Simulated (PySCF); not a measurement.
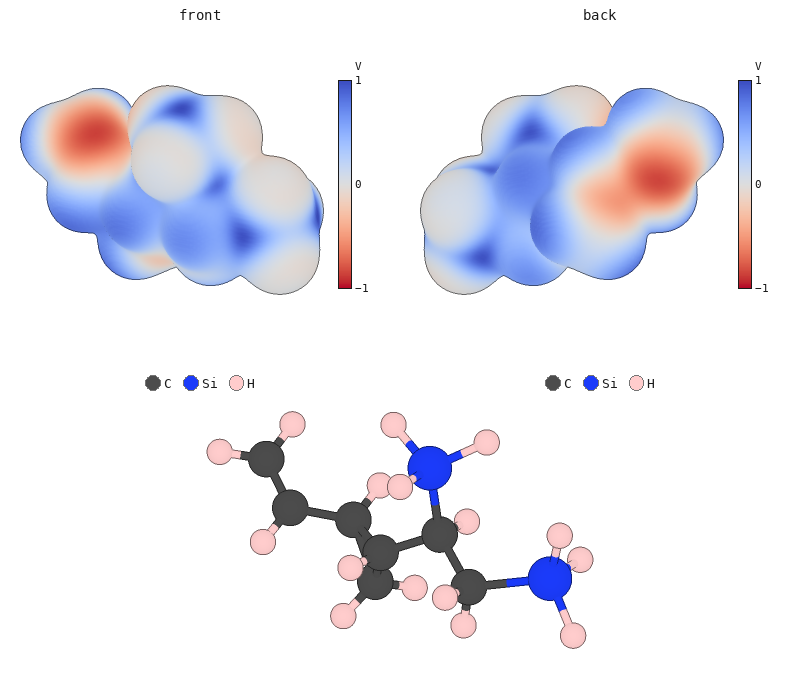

Figure 1: C7H16Si2. The electrostatic potential painted on the density surface at 0.002 e/bohr³, seen from the front and from behind; the colour scale runs from red (negative) to blue (positive). The bare structure is drawn below in the same view.

Geometry: GFN2-xTB.

Method: PBE0/pcSseg-1, SCF density, gas phase, non-relativistic in PySCF 2.14.0.

Input file:

```
{"job": {"kind": "nmr", "xc": "PBE0", "basis": "pcSseg-1"}, "charge": 0, "multiplicity": 1}
C      3.933863    -0.821399     0.466611
C      3.040051     0.058653     0.045763
C      1.738367    -0.294339    -0.530846
C      1.126127     0.574868    -1.603534
C      0.528254     0.558266    -0.233673
C     -0.814833    -0.091120     0.017301
Si    -0.867573    -0.745424     1.811098
C     -1.930650     0.907833    -0.315625
Si    -3.674055     0.168132    -0.464716
H      3.757308    -1.882379     0.401621
H      4.874789    -0.519072     0.892045
H      3.243913     1.119255     0.123102
H      1.563369    -1.360606    -0.617103
H      0.593062     0.080318    -2.402457
H      1.675933     1.448247    -1.922819
H      0.703898     1.438554     0.375797
H     -0.904723    -0.941013    -0.669461
H      0.353895    -1.510922     2.063243
H     -0.925163     0.394977     2.729312
H     -2.036857    -1.603387     2.003697
H     -1.684667     1.385289    -1.270542
H     -1.929191     1.708864     0.427815
H     -4.177914    -0.264654     0.839280
H     -4.568051     1.191269    -1.014714
H     -3.630087    -0.976065    -1.379939
```

Command:

```sh
OMP_NUM_THREADS=1 python probes_run.py task.json out
```

### Which sites attract a positive test charge, and which a negative one?

A positive charge is drawn to the negative regions and a negative charge to the positive ones. The most negative region (about −0.8 V, or −18 kcal/mol for a unit charge) lies over the π face of C1 and C2, the most positive (about +0.9 V, or +21 kcal/mol for a unit charge) over Si7 and Si9.

### How polar is the molecule by this calculation?

Its dipole moment is 0.78 D.

Run time: the PBE0/pcSseg-1 NMR shielding run behind this (25 atoms in its input) took 2.2 min of wall time on one thread of Arm Neoverse N1, with a peak memory of 1.2 GiB. The host was shared, so the time is rough.
